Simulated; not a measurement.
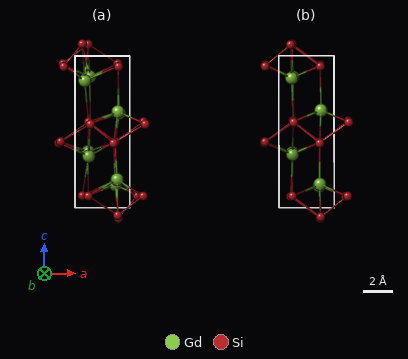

The structure of a crystal of GdSi (built on the CrB type) (coarse preliminary run) before (left) and after (right) a relaxation, at one scale.

A ball-and-stick model of the cell of the calculation, reduced to other axes, seen along the b axis. Lengths and directions refer to the drawn axes.

Case: atoms moved at random (sigma 0.15 Å), then relaxed.

Theory: DFT PBE+U, scalar-relativistic, plane waves, PAW. (plane-wave cutoff 420 eV; k-point mesh 3 × 3 × 5; occupations gaussian; smearing width 0.05 eV; U Gd 6.0 eV; collinear spin; cell and atoms relaxed; force threshold 0.02 eV/Å; at most 80 steps)

### Summarise the run.

The run was cut off at its time limit before the relaxation converged, so the last structure is only a point on the way. A Gd atom moves most relative to the cell: 0.35 Å along [−2 −2 −3]. Largest moves by element: Gd 0.35 Å, Si 0.32 Å. Cell: a 3.883 → 3.902 Å (+0.5 %), b 8.587 → 8.547 Å (−0.5 %), c 11.574 → 11.583 Å (+0.1 %). Volume +0.2 %. Near-neighbour distances that change, for instance: Si–Si 3.032 → 2.604 Å, Gd–Si 3.473 → 3.083 Å, Gd–Gd 3.216 → 3.587 Å, Gd–Si 3.440 → 3.113 Å. The space group stays P1 (No. 1). Over 2 geometry steps the energy falls by 245 meV per atom. The largest force component goes from 3.9 to 0.92 eV/Å. The pressure goes from 5.07 to 0.17 GPa. Cost: 24 min on 2 threads of Arm Neoverse V1, on a shared host, peak memory 2.3 GiB.
